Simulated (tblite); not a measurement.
```xyz
9
charge 0, multiplicity 1
F    -1.3004    0.4171    1.4045
C    -1.0449    0.1628    0.1076
F    -2.0875   -0.5499   -0.3528
F    -1.0970    1.3569   -0.5231
Si    0.6428   -0.7702   -0.1600
S     2.1842    0.6685    0.1335
H     0.6941   -1.7815    0.8803
H     0.5847   -1.2570   -1.5303
H     1.4376    1.7593    0.0151
```

Work out the structure from the coordinates.

Formula CH3F3SSi. As SMILES it reads `FC(F)(F)[SiH2]S`. It has no ring. Among its groups: C–F bond, Si–H bond. Coordination: 1 C tetrahedral; 1 Si tetrahedral; 1 S bent.

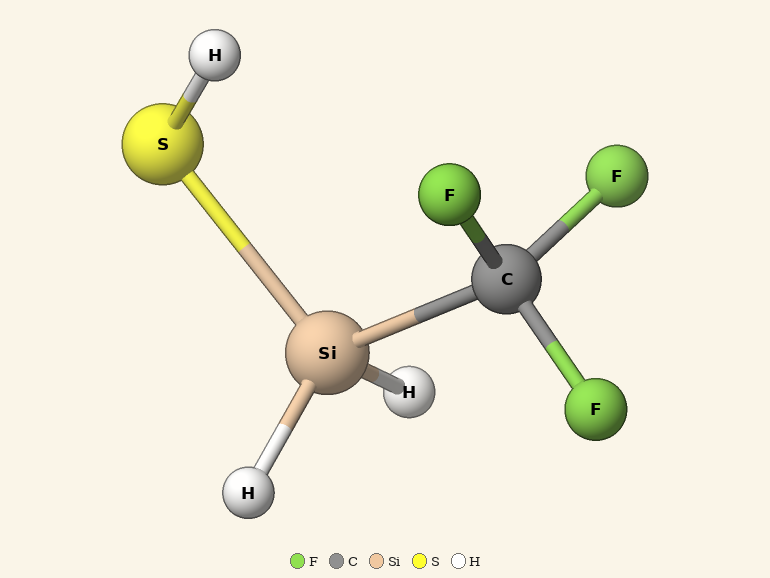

Source: calculation with tblite.

Cost: the GFN2-xTB harmonic vibrations run behind this (9 atoms in its input) took 0.36 s of wall time on one thread of Arm Neoverse N1, with a peak memory of 0.18 GiB. The host was shared, so the time is rough.
